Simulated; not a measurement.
A correction line for MP2/def2-TZVPP: vertical ionisation energy

The vertical ionisation energy (cation less neutral) in eV of 7 N-containing molecules: x at MP2/def2-TZVPP, y at CCSD(T)/def2-TZVPP. Shapes, held fixed at every level: PBE0-D4/def2-TZVP. Flexible molecules stand in one conformer, not always the lowest. Programs: an electronic-structure code.

| molecule | x (eV) | y (eV) |
| --- | --- | --- |
| C6H9N (2,5-dimethylpyrrole) | 7.84 | 7.57 |
| C5H8N2 (2-ethylimidazole) | 8.81 | 8.50 |
| C4H12N2 (tert-butylhydrazine) | 9.14 | 8.91 |
| C3H6F3N (n-methyl-n-(2,2,2-trifluoroethyl)amine) | 9.72 | 9.53 |
| C6H7N (2-cyclopentene-1-carbonitrile) | 10.26 | ? |
| C2H6BN (SMILES [BH3-][N+]#CC) | 10.37 | 10.29 |
| C4H5NO2 (methyl cyanoacetate) | 11.56 | 11.08 |

Question: Fit y = c + s·x to the known rows and predict y for C6H7N.

Answer: 
1. Means of the 6 rows: x = 9.5733, y = 9.313.
2. Σ(Δx)² = 8.3779, Σ(Δx·Δy) = 8.137, so the slope is 8.137/8.3779 = 0.97125.
3. Intercept: 9.313 − (0.97125) × 9.5733 = 0.015. The largest residual of the fit is 0.20.
4. C6H7N: 0.015 + 0.97125 × 10.26 = 9.98 eV.

CCSD(T)/def2-TZVPP gives 10.08 eV, so the prediction is off by -0.10 eV, within the largest residual. Uncorrected, MP2/def2-TZVPP misses it by +0.18 eV, and the other rows by 0.26 on average. The line overshoots: the miss goes from +0.18 to -0.10. Left out in turn, the other rows are missed by 0.17 eV on average. Cations run unrestricted.

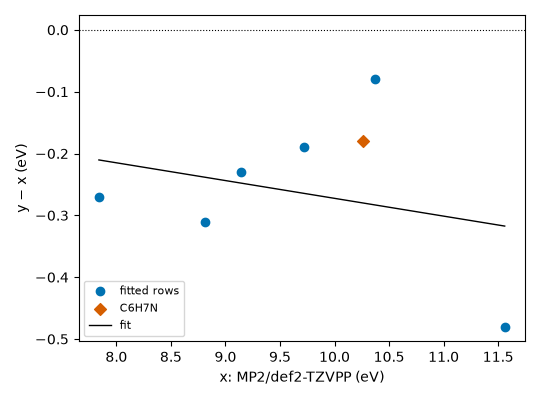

The correction y − x against x, with the fitted line and the withheld molecule.

Time and hardware: 7 timed runs behind this (CCSD(T)/def2-TZVPP single point; inputs of 10 to 18 atoms) took 5.5 to 46 s of wall time each (median 15 s), on one NVIDIA H100 GPU, with 2 threads of AMD EPYC 7R13 (where recorded). Launch command of the longest: `dft run in.yaml --threads 2 --pin off --events-out ev --progress --plain --max-ram 22528MiB --backend cuda --devices 0, --max-vram 18GiB`. Some hosts and some GPUs were shared, and the program was a development build.
